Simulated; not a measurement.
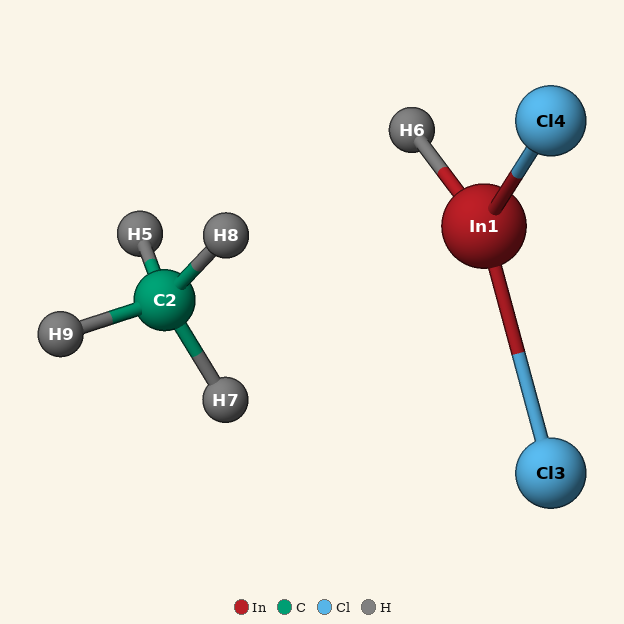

Harmonic vibrations computed with RKS PBE0-D4/def2-TZVP, core potentials on In at a stationary point of the same level.

Q: How many imaginary frequencies does it have?

A: A minimum: no imaginary frequency, and the lowest mode lies at 47 cm⁻¹.

Q: How many vibrational modes are there, and where do they lie?

A: 21 modes: 47, 50, 56, 92, 98, 102, 138, 358, 363, 412, 465, 1322, 1332, 1333, 1554, 1558, 1908, 3026, 3142, 3151, 3161 cm⁻¹.

Run time: the PBE0-D4/def2-TZVP vibrational analysis behind this (9 atoms in its input) took 84 s of wall time on 8 threads of Arm Neoverse V1. The host was shared, so the time is rough. The program was a development build.
